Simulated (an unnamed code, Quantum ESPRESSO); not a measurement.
# 1T-SnS2 on 2H-WTe2, AA stacking: the dipole at a withheld member of a series

**Set-up.** Quantum ESPRESSO 7.5, PBE, GBRV ultrasoft. Cell and atoms are relaxed without a field with a D3(BJ) correction and then held. Sawtooth field with dipole correction, 17 Å of vacuum in the starting cell, Fermi-Dirac smearing of 0.002 Ry; bands along a path at each field. The series steps the field along the normal.

| field along the normal | dipole (e Å) |
| --- | --- |
| 0 V/Å | −0.023 |
| 0.05 V/Å | 0.013 |
| 0.1 V/Å | 0.049 |
| 0.2 V/Å | 0.120 |
| 0.3 V/Å | 0.192 |

**Question.** What is the dipole at 0.4 V/Å?

**Fit.** The rows at 0.2 V/Å and 0.3 V/Å give a slope of (0.192 − (0.120))/(0.3 − (0.2)) = 0.72, so a straight line gives 0.264 e Å. A parabola through these and the row at 0.1 V/Å gives 0.265 e Å.

**The withheld run.** 0.263 e Å. The line misses by +0.001 and the parabola by +0.002 e Å. Both misses are under 5 % of the step from the nearer row.

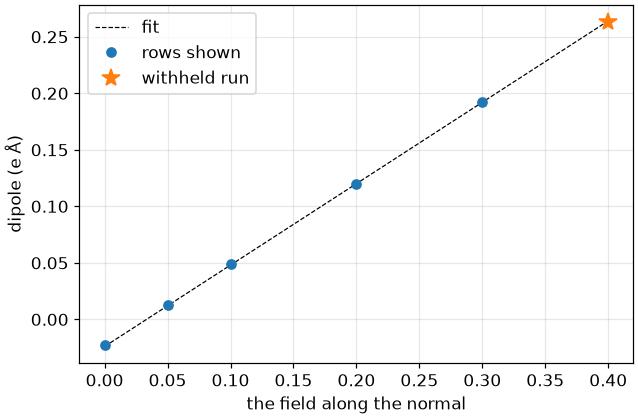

The rows shown, the fit and the withheld run.

Caveats: Ions are held; semilocal gaps are too small; in strong fields empty levels can belong to the vacuum; one stacking. The layers share one strained lattice. Members without a usable value, or on the other side of zero field or charge, are not listed.

Wall times in the study that this comes from, which may hold more runs than are used here (PBE, SnTe2WS2, 6 atoms), all on 4 MPI ranks of Arm Neoverse V1, shared host:

| program | run | k-mesh | cutoff | runs | wall time |
| --- | --- | --- | --- | --- | --- |
| Quantum ESPRESSO's pw.x | SCF | 12×12×1 | 40 Ry | 11 | 3 to 12 min each |
| Quantum ESPRESSO's pp.x | post-processing | – | – | 11 | 1.6 s each |
| Quantum ESPRESSO's pw.x | bands at fixed density | – | 40 Ry | 11 | 51 to 57 s each |

Each time is that of one step. Some steps read the files of earlier runs, which need not all be listed here.
